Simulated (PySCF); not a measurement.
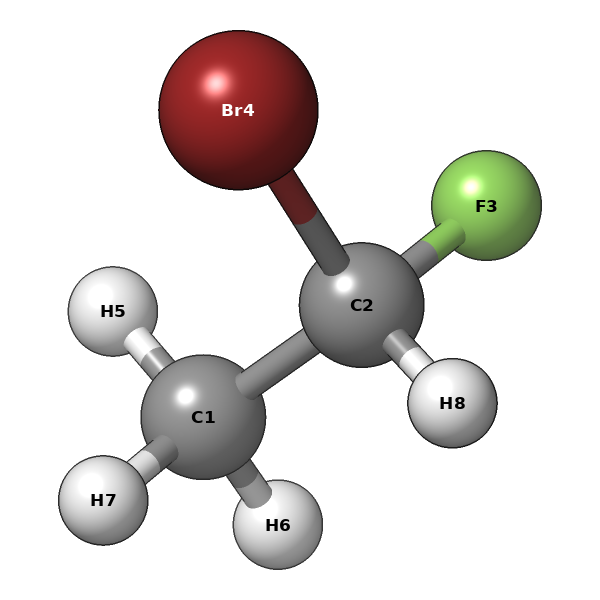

The computed structure is the end point of a PBE0-D3(BJ)/def2-SVP optimisation. No frequency run is at hand to confirm it as a minimum. Level of theory: B3LYP/pcJ-1 (pcSseg-1 on Br) indirect spin-spin coupling, non-relativistic, gas phase (PySCF 2.14.0). Isotopes: 13C, 19F, 1H.

Give the spin–spin coupling constants of these pairs, with the number of bonds between them: C1/H7, C1/C2, C2/F3, C1/H8, F3/H7.

```
  pair  bonds apart  J (Hz)
C1, H7            1   137.6
C1, C2            1    45.2
C2, F3            1  −326.3
C1, H8            2     3.5
F3, H7            3    49.5
```

Density functionals are unreliable for couplings to fluorine, so those rows may be far off.

The PySCF run behind this (8 atoms in its input) took 45 s of wall time on one thread (processor not recorded).
